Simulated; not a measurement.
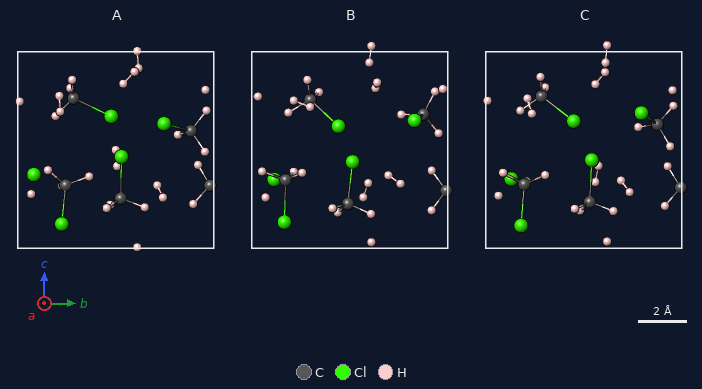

3 geometries from one relaxation of an amorphous cell of composition H₂₇C₅Cl₅, in shuffled order. The picture is a ball-and-stick view of the cell of the calculation (origin shifted), seen along the a axis.

The cell holds 5 CH3Cl + 6 H2. The run prepares the start of a later molecular dynamics calculation, from a guessed geometry.

These are results of DFT r2SCAN-D3(BJ), scalar-relativistic, plane waves, PAW, not measurements. Settings: plane-wave cutoff 500 eV; k-point mesh 1 × 1 × 1; occupations fermi dirac; smearing width 0.05 eV; no spin polarisation; atoms relaxed in a fixed cell; force threshold 0.3 eV/Å; at most 15 steps.

### Put them in the order of the run, from the start to the converged end.

A, C, B. They are steps 0, 6, 14, at +47.3 meV per atom, +7.6 meV per atom relative to the last. Over 13 accepted moves (14 points after the start) the energy falls by 47.3 meV per atom. Largest force component: 0.72 eV/Å at the start, 0.17 eV/Å at the end. 1 step only repeated the SCF at the same geometry. The forces were under the threshold at step 6 (counted from 0), but the run went on from there. The atom that moves furthest is an H atom (1.62 Å roughly along [0 1 −2]). Largest moves by element: H 1.62 Å, Cl 1.31 Å, C 0.82 Å. The cell doesn't change. Some distances before and after: C–Cl 1.777 → 1.798 Å, H–H 0.737 → 0.747 Å. Cost: 6.4 min on 1 thread of Arm Neoverse V1 (shared host), peak memory 0.96 GiB.

Limits of the set-up: the program's low-accuracy preset was used; the periodic images lie only 8.3 Å apart, so the values are limited by the cell's size.
